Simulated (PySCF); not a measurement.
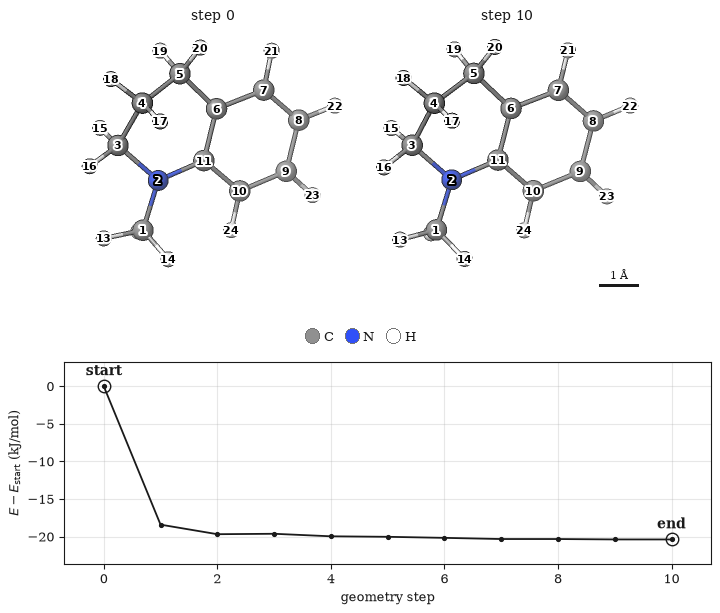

First and last geometry of a relaxation of C$_{10}$H$_{13}$N, with the history of the run. Style: ball-and-stick. Shown at a tilt.

The start comes from GFN2-xTB. Its atoms were then displaced at random by about 0.01 Å.

Method: PySCF 2.14.0, density-fitted response routines, PBE0-D3(BJ)/def2-SVP geometry optimisation, gas phase. 

Read the history and describe the run.

It converged. Over 10 geometry steps the energy falls by 20.4 kJ/mol. The atom that moves furthest after the best rigid fit is an H atom (0.089 Å). Largest moves by element: H 0.089 Å, C 0.055 Å, N 0.034 Å. Some distances before and after: C–H 1.144 → 1.098 Å, C–C 1.558 → 1.517 Å, C–H 1.067 → 1.102 Å, C–C 1.491 → 1.519 Å. Bond angles that change, for instance: H–C–H 111.5° → 107.6°, H–C–H 109.7° → 106.6°, N–C–C 108.0° → 110.8°. The run took 6.8 min on 2 threads of AMD EPYC, with other jobs on the host.
